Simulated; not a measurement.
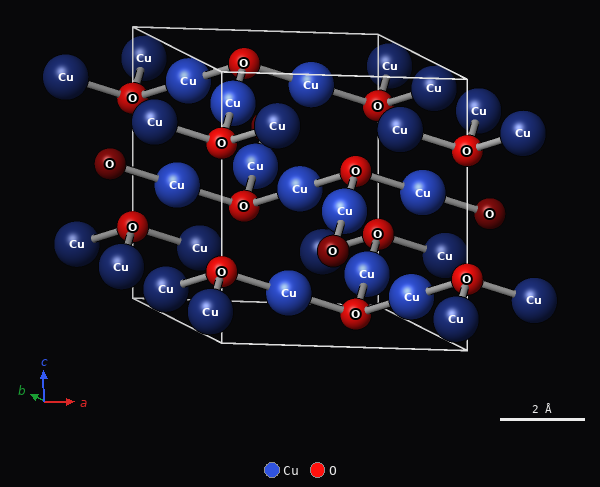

Figure 1. The input geometry (ball-and-stick view of the cell 3 times as large as that of the calculation, set on its symmetry axes, seen slightly off an axis; neighbours outside the cell are drawn fainter). An atom can appear more than once, as a periodic image. Near neighbours in the periodic cell (some may lie outside the picture): Cu has 2 O at 1.82 Å; O has 3 Cu at 1.82 Å.

**Run report: Cu3O2, single-point calculation**

Cu3O2 (R-3m, 5 atoms in the cell), computed with DFT, PBE, plane waves, PAW, Ueff = 1 eV on Cu d, no spin polarisation.

The structure was made by a generator, so it may or may not be a known phase.

Input
```yaml
crystal:
  lattice:
    - [2.9630035274, 1.7106908842, 2.1957922]
    - [-2.9630035274, 1.7106908842, 2.1957922]
    - [0.0, -3.4213817683, 2.1957922]
  atoms:
    - { symbol: Cu, position: [0.5, 0.0, 0.0] }
    - { symbol: Cu, position: [0.0, 0.5, 0.0] }
    - { symbol: Cu, position: [0.0, 0.0, 0.5] }
    - { symbol: O, position: [0.26297, 0.26297, 0.26297] }
    - { symbol: O, position: [0.73703, 0.73703, 0.73703] }
basis:
  ecutwfc: 420
kpoints:
  mp_grid: { grid: [12, 12, 12] }
hamiltonian:
  xc: pbe
  hubbard: { sites: [{ species: Cu, l: d, u_eff: 1.0 }], double_counting: fll }
scf:
  occupations: { method: tetrahedron }
output:
  forces: true
  eigenvalues: true
  stress: true
```

Launch command:
```bash
dft run input.yaml --threads 1 --pin off --max-ram 3072MiB --backend cpu --events-out ev --progress --plain --runs-dir out
```

What the program printed
```
Warning: output.forces, output.stress, relax.cell or npt_langevin: where a Kohn–Sham band that disperses or a degenerate level is filled in part under the method tetrahedron, the forces or the stress that this run publishes need not agree with its energy (scf.occupations.method in the input reference, under Limitations); prefer a smearing scheme for the forces or the stress
Cu: projections on atomic orbitals take those of the free atom [Ne] 3s2 3p6 3d10 4s1, of charge +0.00 (hamiltonian.pseudopotentials.projection_atoms); the dataset's partial waves leave at most 2.0e-6 of an orbital's norm unspanned inside its sphere
O: projections on atomic orbitals take those of the free atom [He] 2s2 2p4, of charge +0.00 (hamiltonian.pseudopotentials.projection_atoms); the dataset's partial waves leave at most 1.9e-8 of an orbital's norm unspanned inside its sphere
Engine: dft, x86_64-unknown-linux-gnu
Pseudopotentials: kind: paw
Pseudopotential: Cu, paw, valence charge 19, recommended cutoff 420 eV (normal), Cu.paw
Pseudopotential: O, paw, valence charge 6, recommended cutoff 420 eV (normal), O.paw
Functional definition: PBE
  parameter kappa = 0.804
  parameter beta = 0.06672455060314922
  exchange = pbe_x(kappa = kappa, mu = beta*pi^2/3)
  correlation = pbe_c(beta = beta)
Crystal: 5 atoms, lattice volume = 66.780 Å³
Basis set: ecut = 420 eV, 1279 PW (Γ), exchange–correlation on 60×60×60 points (8 copies of the dense FFT grid, shifted against one another)
Bands: 42, of which v1, the nominal top of the filled ones, is band 35 counted from 1 (34 counted from 0)
Symmetry: 12 space group operations
Space group: R-3m (ITA 166), of the structure as read, at distance tolerance 4.1e-5 Å
k-points: 189 of 1728
Non-local potential: Cu, projectors of the file, l = 0: 3, l = 1: 2, l = 2: 3, l = 3: 1
Non-local potential: O, projectors of the file, l = 0: 2, l = 1: 2, l = 2: 1
PAW form: soft (Blöchl's): semilocal exchange-correlation on the pseudo side does not see the compensation charge
PAW one-centre angular grid: Cu, 590 points (default); XC on 64 Gauss nodes
PAW one-centre angular grid: O, 110 points (default); XC on 64 Gauss nodes
Initial density: superposition of atomic densities (chi_scale 0.1, normalization cell, long waves of neutral atoms under a Hubbard term (reshape's long-wave potential 0.04 eV rms, cloud 1.98 Å wide))
Initial wavefunctions: pseudopotential atomic-orbital guess
Functional: x = pbe(κ = 0.804, μ = 0.2195149727645171), c = pbe(β = 0.06672455060314922)
iter 1 solved again at ethr=1.44e-3 eV; its pass at ethr=3.10e-3 eV (dr2=9.94e-1 eV) is discarded
SCF iter   1: F=—  HF=-21006.621745 eV  |F-HF|=—  |Δ(HF+E_count)|=         —  Δρ=6.21e-2  dr2=1.00e0  ethr=1.44e-3  ⟨swp⟩=1.0  Hψ=36600  notcnv=0
preconditioner: auto → Kerker (q_TF=auto, 2.743 Å⁻¹)  [metal: no gap  n_scr=24 (ndim 8)  ℏωp=30.5 eV  f_vac=0.085]
SCF iter   2: F=—  HF=-21006.735782 eV  |F-HF|=—  |Δ(HF+E_count)|=   1.14e-1  Δρ=3.27e-2  dr2=2.49e-1  ethr=1.44e-3  ⟨swp⟩=2.1  Hψ=13258  notcnv=0
SCF iter   3: F=—  HF=-21006.842527 eV  |F-HF|=—  |Δ(HF+E_count)|=   1.07e-1  Δρ=1.13e-2  dr2=5.75e-2  ethr=3.61e-4  ⟨swp⟩=2.0  Hψ=13553  notcnv=0  defer=371
SCF iter   4: F=—  HF=-21006.840202 eV  |F-HF|=—  |Δ(HF+E_count)|=   2.32e-3  Δρ=1.31e-2  dr2=7.25e-2  ethr=8.34e-5  ⟨swp⟩=2.8  Hψ=14989  notcnv=0  defer=371
SCF iter   5: F=—  HF=-21006.820589 eV  |F-HF|=—  |Δ(HF+E_count)|=   1.96e-2  Δρ=3.82e-3  dr2=6.66e-3  ethr=8.34e-5  ⟨swp⟩=2.1  Hψ=14234  notcnv=0  defer=372
SCF iter   6: F=—  HF=-21006.822776 eV  |F-HF|=—  |Δ(HF+E_count)|=   2.19e-3  Δρ=1.79e-3  dr2=2.88e-3  ethr=9.65e-6  ⟨swp⟩=2.0  Hψ=12473  notcnv=0  defer=372
SCF iter   7: F=—  HF=-21006.822566 eV  |F-HF|=—  |Δ(HF+E_count)|=   2.10e-4  Δρ=4.67e-4  dr2=2.83e-4  ethr=4.18e-6  ⟨swp⟩=2.1  Hψ=12107  notcnv=0  defer=372
SCF iter   8: F=—  HF=-21006.822597 eV  |F-HF|=—  |Δ(HF+E_count)|=   3.06e-5  Δρ=1.33e-4  dr2=1.77e-5  ethr=4.10e-7  ⟨swp⟩=2.1  Hψ=12506  notcnv=0  defer=372
SCF iter   9: F=—  HF=-21006.822601 eV  |F-HF|=—  |Δ(HF+E_count)|=   4.38e-6  Δρ=5.08e-5  dr2=2.26e-6  ethr=2.57e-8  ⟨swp⟩=2.0  Hψ=12486  notcnv=0  defer=372
SCF iter  10: F=—  HF=-21006.822602 eV  |F-HF|=—  |Δ(HF+E_count)|=   4.47e-7  Δρ=2.15e-5  dr2=3.88e-7  ethr=3.28e-9  ⟨swp⟩=2.0  Hψ=11969  notcnv=0  defer=372
SCF iter  11: F=-21006.822601 eV  HF=-21006.822601 eV  |F-HF|=1.69e-8  |Δ(HF+E_count)|=   3.66e-7  Δρ=6.45e-6  dr2=2.31e-8  ethr=1.45e-10  ⟨swp⟩=6.3  Hψ=29839  notcnv=0
SCF 1 converged in 11 iterations: F = -21006.822601 eV  dr2 = 2.31e-8
  greatest PAW one-centre occupation: 1.000 electrons in one spin orbital (limit 2), on the Cu atom at site 2 (counted from 0), in its partial waves of l = 0
```

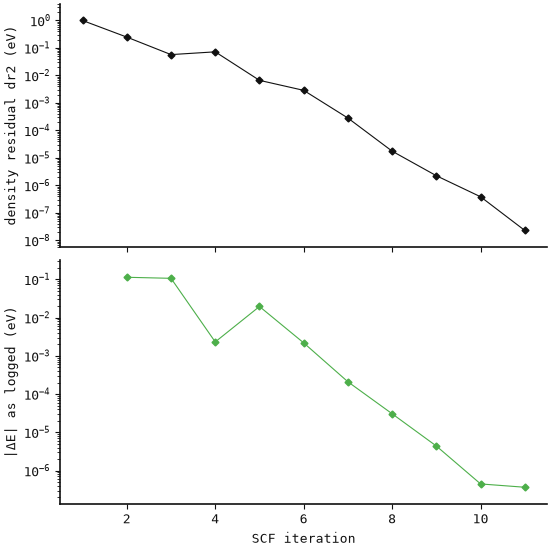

Figure 2. Convergence of the self-consistent field: density residual dr2 and size of the energy change against the SCF iteration. The residual falls almost steadily, with no more than small rises.

```
SCF converged after 11 iterations
Stability not checked: this state was not tested for a lower state beside it, because cold or Methfessel-Paxton smearing, or corrected tetrahedra, fill the levels in a way that the test cannot read (fill_not_monotonic; see scf.lower_state_search)
Free energy (F): -21006.822601 eV
Harris-Foulkes:  -21006.822601 eV  (|F-HF|=1.69e-8)
Internal energy: -21006.822577 eV  (E = F + TS)
E sigma→0 (E₀):  -21006.822601 eV
Entropy (-TS):   -0.000024 eV (-0.005 meV/atom)
Fermi energy:    8.747637 eV
--- Per-component energies (eV) ---
  E_band       = -1504.936491
  E_kinetic    = 1241.291565
  E_local      = -16001.416796  (includes V_loc(G=0)·N_el)
  E_nonlocal   = 1271.808901
  E_hartree    = 6976.340227
  E_xc         = -410.675184
  E_vxc        = -527.450096  (∫ρ·V_xc dr)
  E_hubbard    = 0.564651  (on-site DFT+U / exact-exchange correction)
  E_vhub       = -13.205485  (the Hubbard potential's part of the band-sum identity)
  E_paw        = -5305.987100  (= ΣΔE_a)
  E_vpaw       = -1428.660479  (= ΣTr[D̂ρ^β])
  E_aug_tail   = 0.005357  (compensation charges beyond the density's cutoff)
  E_ewald      = -8778.754197
  E_smearing   = -0.000024  (= −TS)
  E_closure    = -0.000000  (closes the sum)
  Σ components = -21006.822601   (vs F -21006.822601, Δ=0.00e0)
--- Forces (eV/Å), atoms counted from 1 ---
  atom   1  Cu    -0.00000000    -0.00000000    -0.00000000
  atom   2  Cu     0.00000000     0.00000000    -0.00000000
  atom   3  Cu     0.00000000     0.00000000    -0.00000000
  atom   4  O      0.00000000     0.00000000     0.06663571
  atom   5  O      0.00000000    -0.00000000    -0.06663571
  max |Σ_I F_I| component: 9.25e-18 eV/Å
--- Stress (GPa, compression-positive) ---
        0.534101       0.000000      -0.000000
        0.000000       0.534101      -0.000000
       -0.000000      -0.000000       0.043159
  P = ⅓ Tr σ = 0.3705 GPa (3.705 kbar)
--- Band table (eV; the first three rows and the last of 189) ---
  k-point 0: bands = ["-103.1345", "-103.1319", "-103.1319", "-60.7794", "-60.7671", "-60.7671", "-60.4335", "-60.4335", "-60.4142", "-60.3460", "-60.3415", "-60.3415", "-10.0148", "-9.1289", "2.4430", "2.4430", "3.3129", "4.5556", "5.3109", "5.3109", "5.6631", "5.6631", "5.9459", "5.9459", "6.5623", "6.5691", "6.6657", "6.6657", "6.8121", "6.8882", "6.8882", "7.2029", "7.9654", "9.0680", "9.0680", "10.4515", "11.8002", "11.8002", "18.7025", "18.7025", "19.1372", "20.4116"]
  k-point 1: bands = ["-103.1344", "-103.1320", "-103.1319", "-60.7793", "-60.7673", "-60.7671", "-60.4335", "-60.4332", "-60.4145", "-60.3459", "-60.3416", "-60.3416", "-10.0000", "-9.1429", "2.4662", "2.4683", "3.3385", "4.5596", "5.1687", "5.1785", "5.6526", "5.6782", "6.0120", "6.0490", "6.3894", "6.5701", "6.6645", "6.8232", "6.8273", "6.8835", "6.9185", "7.1781", "7.9783", "8.8899", "9.0613", "10.5040", "11.8933", "12.0095", "18.6085", "18.6299", "18.9095", "20.2888"]
  k-point 2: bands = ["-103.1343", "-103.1321", "-103.1319", "-60.7787", "-60.7678", "-60.7671", "-60.4334", "-60.4323", "-60.4153", "-60.3458", "-60.3419", "-60.3417", "-9.9567", "-9.1840", "2.5333", "2.5439", "3.4133", "4.5374", "4.9081", "4.9175", "5.5831", "5.7201", "6.1284", "6.2134", "6.2391", "6.5650", "6.6601", "6.8228", "6.8479", "6.9011", "7.1180", "7.1313", "7.9590", "8.5296", "9.0423", "10.6861", "12.1598", "12.4396", "18.1733", "18.4440", "18.6612", "20.0977"]
  k-point 188: bands = ["-103.1335", "-103.1335", "-103.1323", "-60.7806", "-60.7667", "-60.7667", "-60.4418", "-60.4196", "-60.4196", "-60.3470", "-60.3470", "-60.3357", "-9.7521", "-9.2498", "2.5346", "2.5346", "3.7626", "4.3528", "4.3528", "5.1087", "5.3772", "5.3772", "6.0824", "6.2418", "6.2418", "6.3374", "6.5591", "6.5591", "6.7760", "6.9260", "6.9260", "7.2592", "8.2024", "8.2024", "8.8076", "12.7510", "13.6481", "13.6481", "14.7122", "14.7122", "17.2557", "18.4834"]
Occupation matrices written to [file]
```

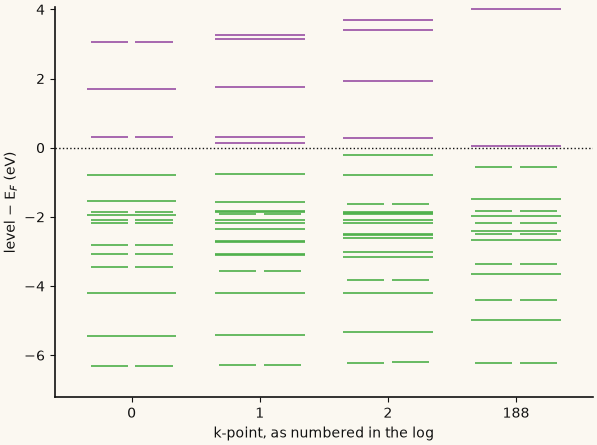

Figure 3. Kohn–Sham levels near the Fermi level (dotted) at the few k-points that the log prints; levels within 0.02 eV of each other stand side by side. The system is metallic on the full mesh.

Summary

```json
{"quantity": "outcome", "value": "converged"}
{"quantity": "space group (tolerance 0.01 Å)", "value": "R-3m (166)"}
{"quantity": "electrons treated", "value": "69"}
{"quantity": "free energy", "value": "−21006.8226 eV"}
{"quantity": "Fermi energy", "value": "8.748 eV"}
{"quantity": "gap on the k-point mesh", "value": "none (metallic)"}
{"quantity": "pressure", "value": "0.37 GPa"}
{"quantity": "largest force (length of the vector)", "value": "0.067 eV/Å"}
{"quantity": "hardware", "value": "1 thread of Intel Xeon (Sapphire Rapids), 192 GiB of memory available, shared host"}
{"quantity": "wall time", "value": "48 s"}
{"quantity": "peak memory", "value": "0.94 GiB"}
```

Notes

Settings chosen away from the usual ones: hamiltonian.hubbard set to {"sites": [{"species": "Cu", "l": "d", "u_eff": 1.0}], "double_counting": "fll"}; scf.occupations.width removed; scf.occupations.method set to tetrahedron (from gaussian). The program warns: forces and stress from tetrahedron occupations may miss the slope of the energy. The run has no spin polarisation, so a magnetic state may lie lower.
